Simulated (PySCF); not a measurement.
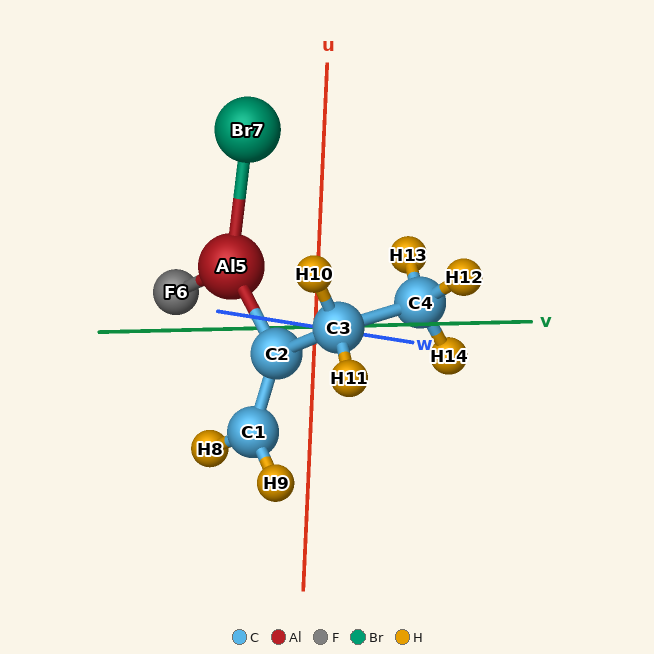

The lines u, v and w are the principal axes of the static dipole polarisability. Computed geometry: GFN2-xTB optimisation. No frequency run is at hand to confirm it as a minimum. Method: PBE0/def2-SVPD (PySCF 2.14.0).

Along which axis is the molecule most polarisable, and along which least?

Most along u (close to the long direction C1···Br7), least along w.

Give the three principal values.

u 115.6, v 92.1, w 73.4 bohr³; mean 93.7, anisotropy 36.7 bohr³.

The geometry is semi-empirical. Around Al, Br such bond lengths and angles can be off by a tenth of an ångström or more and by several degrees, and values that hang on the shape move with them.

Time and hardware: the TDDFT PBE0/def2-SVPD run behind this (14 atoms in its input) took 77 s (wall time) on one thread of Arm Neoverse N1, with a peak memory of 0.88 GiB. The host was shared with other jobs.
